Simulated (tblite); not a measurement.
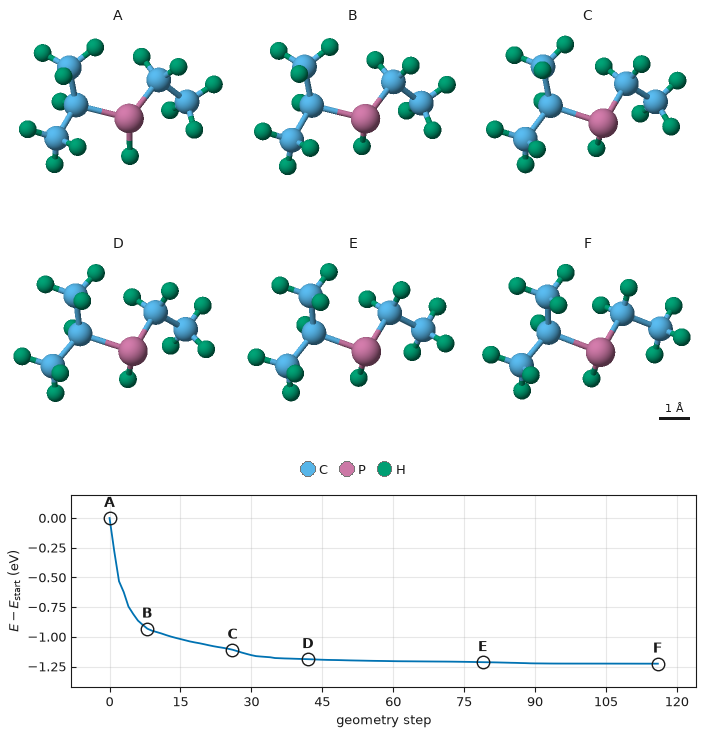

Frames of a relaxation of C5H13P, marked on the history of the run. Style: ball-and-stick. Shown at a tilt.

These are results of GFN2-xTB geometry optimisation, gas phase in tblite, not measurements. 

Q: What happens along the run?

A: The atom that moves furthest after the best rigid fit is an H atom (0.98 Å). By element the largest moves are H 0.98 Å, C 0.36 Å, P 0.25 Å. Among the contacts that change: H–P 1.461 → 1.405 Å, C–H 1.125 → 1.089 Å, C–P 1.834 → 1.865 Å, C–P 1.856 → 1.880 Å. Bond angles that change, for instance: C–P–H 112.7° → 94.6°, C–P–C 113.4° → 99.3°, C–P–H 106.3° → 94.1°. Among other motions, groups turn about C–C by about 40°. After 116 geometry steps the energy has fallen by 1.225 eV. The run took 0.71 s on 1 thread of Arm Neoverse V1 (shared host). From step 0 to 8: an H atom moves most (0.35 Å), energy −0.931 eV. From step 8 to 26: H atoms move most (0.32 Å), energy −0.177 eV. From step 26 to 42: an H atom moves most (0.34 Å), energy −0.080 eV. From step 42 to 79: an H atom moves most (0.34 Å), energy −0.025 eV. From step 79 to 116: H atoms move most (0.33 Å), energy −0.013 eV.
